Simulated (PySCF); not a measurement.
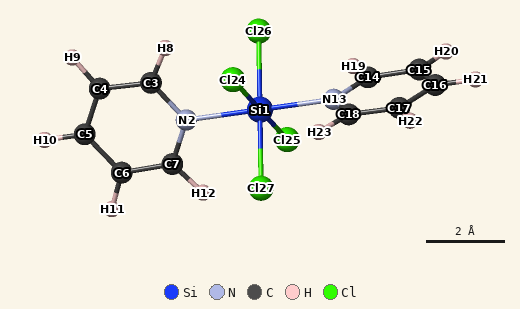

Fig. 1: The input geometry of run 1 (ball-and-stick view, seen at a tilt; atoms are numbered from 1 in the order of the input).

## C10H10Cl4N2Si: a changed input and its effect

System: C10H10Cl4N2Si (trans-Si(py)2Cl4).
Method of run 1: GIAO PBE0/pcSseg-1 NMR shielding, non-relativistic, gas phase (PySCF 2.14.0).

The geometry comes from this level: PBE0-D3(BJ)/def2-SVP. Text and figures count atoms from 1; the logs count them from 0 in places.

### Input file, run 1
```
{"job": {"kind": "nmr", "xc": "PBE0", "basis": "pcSseg-1"}, "charge": 0, "multiplicity": 1}
Si    -0.004851    -0.001746     0.000621
N     -0.012141    -0.002875     2.006036
C      0.843163     0.776017     2.680790
C      0.866910     0.801345     4.067428
C     -0.022982    -0.004526     4.771827
C     -0.907259    -0.809470     4.059473
C     -0.872847    -0.782492     2.673132
H      1.514174     1.383392     2.072477
H      1.579645     1.449547     4.578828
H     -0.027352    -0.005143     5.864427
H     -1.623821    -1.458507     4.564492
H     -1.538958    -1.389091     2.058803
N      0.001668    -0.000759    -2.004743
C     -0.770354     0.862691    -2.677171
C     -0.791894     0.892827    -4.063711
C      0.010500     0.001603    -4.770254
C      0.808280    -0.890885    -4.060166
C      0.777992    -0.863009    -2.673700
H     -1.375649     1.533895    -2.067136
H     -1.435056     1.611408    -4.573369
H      0.013952     0.002545    -5.862853
H      1.454548    -1.608760    -4.566924
H      1.379261    -1.535521    -2.061113
Cl     2.178794    -0.102068     0.005874
Cl    -2.188436     0.098024    -0.009391
Cl     0.094909     2.182563     0.005301
Cl    -0.104769    -2.186585     0.001440
```

The first line tells a small driver script what to run in PySCF; the rest is the geometry in Å.

Command:
```bash
OMP_NUM_THREADS=2 python <driver script> task.json out
```

Hardware: 2 CPU threads, shared host.

### Output, shortened to warnings, some set-up lines, iterations and results (run 1)
```
coarse grid: 27304 points
[...]
cycle   1  E = -2625.4226156144  dE =  2.812e+00  |g| = 6.326e-01  |ddm| = 5.296e+00
cycle   2  E = -2625.3242354526  dE =  9.838e-02  |g| = 9.456e-01  |ddm| = 2.058e+00
cycle   3  E = -2625.5249578143  dE = -2.007e-01  |g| = 2.197e-01  |ddm| = 1.311e+00
cycle   4  E = -2625.5364888446  dE = -1.153e-02  |g| = 6.442e-02  |ddm| = 2.936e-01
cycle   5  E = -2625.5372829699  dE = -7.941e-04  |g| = 2.049e-02  |ddm| = 5.135e-02
cycle   6  E = -2625.5373855034  dE = -1.025e-04  |g| = 3.453e-03  |ddm| = 2.963e-02
cycle   7  E = -2625.5373880892  dE = -2.586e-06  |g| = 8.896e-04  |ddm| = 3.769e-03
cycle   8  E = -2625.6262863560  dE = -8.471e-05  |g| = 9.209e-03  |ddm| = 7.975e-02
cycle   9  E = -2625.6262831207  dE =  3.235e-06  |g| = 9.406e-03  |ddm| = 1.857e-02
cycle  10  E = -2625.6263022347  dE = -1.911e-05  |g| = 2.512e-03  |ddm| = 1.065e-02
cycle  11  E = -2625.6263033586  dE = -1.124e-06  |g| = 7.796e-04  |ddm| = 2.570e-03
cycle  12  E = -2625.6263034946  dE = -1.360e-07  |g| = 1.900e-04  |ddm| = 8.498e-04
cycle  13  E = -2625.6263035036  dE = -8.941e-09  |g| = 5.967e-05  |ddm| = 2.256e-04
cycle  14  E = -2625.6263035045  dE = -9.095e-10  |g| = 1.263e-05  |ddm| = 7.212e-05
converged SCF energy = -2625.6263035045

GIAO shielding tensors (ppm)
atom      isotropic    diamagn.    paramagn.     s11        s22        s33       span
  0 Si     494.204     866.607    -372.403    493.507    493.731    495.374      1.867
  1 N      -41.609     336.507    -378.116   -207.287   -135.503    217.964    425.250
  2 C       27.650     252.276    -224.626    -70.582     -4.848    158.379    228.961
  3 C       57.657     257.117    -199.460    -47.596     45.250    175.317    222.913
  4 C       37.945     252.291    -214.345    -74.378      7.946    180.268    254.646
  5 C       57.668     257.114    -199.446    -47.569     45.253    175.321    222.890
  6 C       27.636     252.247    -224.612    -70.599     -4.872    158.378    228.976
  7 H       21.240      32.320     -11.080     16.238     17.095     30.388     14.150
  8 H       23.827      28.256      -4.428     20.091     24.397     26.994      6.903
  9 H       23.368      25.205      -1.837     20.155     24.186     25.763      5.609
 10 H       23.828      28.240      -4.412     20.089     24.398     26.996      6.907
 11 H       21.237      32.308     -11.072     16.235     17.087     30.388     14.152
 12 N      -41.634     336.525    -378.160   -207.369   -135.470    217.936    425.305
 13 C       27.635     252.252    -224.617    -70.631     -4.830    158.367    228.997
 14 C       57.662     257.116    -199.454    -47.567     45.221    175.331    222.898
 15 C       37.967     252.287    -214.320    -74.348      7.982    180.268    254.616
 16 C       57.656     257.121    -199.464    -47.579     45.222    175.326    222.905
 17 C       27.646     252.256    -224.610    -70.617     -4.814    158.370    228.987
 18 H       21.235      32.311     -11.076     16.232     17.085     30.388     14.156
 19 H       23.828      28.244      -4.416     20.089     24.398     26.997      6.907
 20 H       23.368      25.206      -1.838     20.153     24.188     25.764      5.611
 21 H       23.827      28.248      -4.421     20.089     24.398     26.995      6.906
 22 H       21.238      32.315     -11.077     16.234     17.093     30.387     14.153
 23 Cl     676.263    1151.562    -475.299    438.093    646.869    943.827    505.734
 24 Cl     676.179    1151.545    -475.366    438.107    646.839    943.592    505.485
 25 Cl     676.775    1151.569    -474.795    438.121    648.565    943.638    505.517
 26 Cl     676.608    1151.560    -474.952    437.611    648.485    943.728    506.117
```

For run 2 the input was changed thus:
```diff
-"xc": "PBE0"
+"xc": "wB97X-D"
+"pop": false
```

How does run 2 compare with run 1?

The total energies belong to different methods, so their difference says nothing on which is more stable or more accurate. The HOMO goes from −7.03 to −8.92 eV. The LUMO goes from −2.03 to −0.31 eV. Of all shieldings, the largest change is that of Cl24, Cl25 and Cl27, by +15.1 ppm. The functional changes from PBE0 to wB97X-D. The SCF takes 15 iterations against 14.

### Output, shortened to warnings, some set-up lines, iterations and results (run 2)
```
coarse grid: 27304 points
[...]
cycle   1  E = -2626.4674591530  dE =  3.408e+00  |g| = 6.864e-01  |ddm| = 5.170e+00
cycle   2  E = -2626.5083768653  dE = -4.092e-02  |g| = 6.919e-01  |ddm| = 1.887e+00
cycle   3  E = -2626.6126604075  dE = -1.043e-01  |g| = 1.378e-01  |ddm| = 9.444e-01
cycle   4  E = -2626.6165004386  dE = -3.840e-03  |g| = 6.280e-02  |ddm| = 1.926e-01
cycle   5  E = -2626.6173444745  dE = -8.440e-04  |g| = 1.029e-02  |ddm| = 5.356e-02
[... 5 lines ...]
cycle  11  E = -2626.7393803879  dE = -1.090e-06  |g| = 8.561e-04  |ddm| = 2.733e-03
cycle  12  E = -2626.7393805687  dE = -1.808e-07  |g| = 1.071e-04  |ddm| = 1.032e-03
cycle  13  E = -2626.7393805740  dE = -5.281e-09  |g| = 5.973e-05  |ddm| = 2.256e-04
cycle  14  E = -2626.7393805750  dE = -1.035e-09  |g| = 1.351e-05  |ddm| = 7.005e-05
cycle  15  E = -2626.7393805752  dE = -1.692e-10  |g| = 7.566e-06  |ddm| = 3.746e-05
converged SCF energy = -2626.7393805752

GIAO shielding tensors (ppm)
atom      isotropic    diamagn.    paramagn.     s11        s22        s33       span
  0 Si     498.121     866.798    -368.677    496.817    497.030    500.516      3.699
  1 N      -41.394     337.016    -378.409   -204.550   -139.366    219.735    424.285
  2 C       25.809     252.383    -226.574    -75.221     -5.363    158.012    233.233
  3 C       57.174     257.492    -200.318    -50.151     45.723    175.950    226.101
  4 C       35.772     253.482    -217.710    -79.562      6.327    180.551    260.113
  5 C       57.184     257.489    -200.305    -50.126     45.725    175.952    226.078
  6 C       25.792     252.346    -226.554    -75.242     -5.390    158.009    233.251
  7 H       21.323      32.565     -11.241     16.382     17.138     30.450     14.068
  8 H       23.922      28.191      -4.269     20.177     24.484     27.105      6.927
  9 H       23.396      25.056      -1.660     20.229     24.130     25.829      5.601
 10 H       23.922      28.174      -4.252     20.176     24.485     27.106      6.931
 11 H       21.320      32.552     -11.232     16.380     17.130     30.450     14.070
 12 N      -41.419     337.034    -378.453   -204.631   -139.334    219.709    424.340
 13 C       25.792     252.348    -226.555    -75.275     -5.348    157.999    233.274
 14 C       57.177     257.492    -200.316    -50.127     45.695    175.962    226.089
 15 C       35.794     253.479    -217.685    -79.532      6.362    180.551    260.083
 16 C       57.172     257.495    -200.323    -50.138     45.695    175.957    226.095
 17 C       25.804     252.360    -226.555    -75.260     -5.331    158.004    233.264
 18 H       21.318      32.555     -11.236     16.377     17.128     30.450     14.074
 19 H       23.923      28.179      -4.256     20.176     24.485     27.107      6.931
 20 H       23.396      25.057      -1.661     20.227     24.132     25.830      5.603
 21 H       23.922      28.183      -4.261     20.176     24.485     27.106      6.930
 22 H       21.321      32.559     -11.238     16.378     17.137     30.449     14.071
 23 Cl     691.383    1152.062    -460.678    452.655    662.733    958.762    506.107
 24 Cl     691.311    1152.043    -460.732    452.671    662.725    958.537    505.866
 25 Cl     691.824    1152.070    -460.246    452.677    664.375    958.419    505.742
 26 Cl     691.668    1152.060    -460.392    452.201    664.296    958.507    506.306
```

### The two runs side by side

| quantity | run 1 | run 2 |
| --- | --- | --- |
| outcome | converged | converged |
| total energy (hartree) | −2625.626304 | −2626.739381 |
| HOMO (eV) | −7.03 | −8.92 |
| LUMO (eV) | −2.03 | −0.31 |
| dipole moment (D) | 0.01 | 0.01 |
| shielding of Si1 (ppm) | 494.2 | 498.1 |
| shielding of C5 (ppm) | 37.9 | 35.8 |
| shielding of C16 (ppm) | 38.0 | 35.8 |
| shielding of Cl24 (ppm) | 676.3 | 691.4 |
| shielding of Cl25 (ppm) | 676.2 | 691.3 |
| shielding of Cl26 (ppm) | 676.8 | 691.8 |
| shielding of Cl27 (ppm) | 676.6 | 691.7 |
| SCF iterations | 14 | 15 |
| basis functions | 374 | 374 |
| wall time (shared host) | 2.1 min | 2.6 min |

Hardware for the timed runs behind this: 2 threads of Intel Xeon 6975P-C. The machines were shared with other jobs.
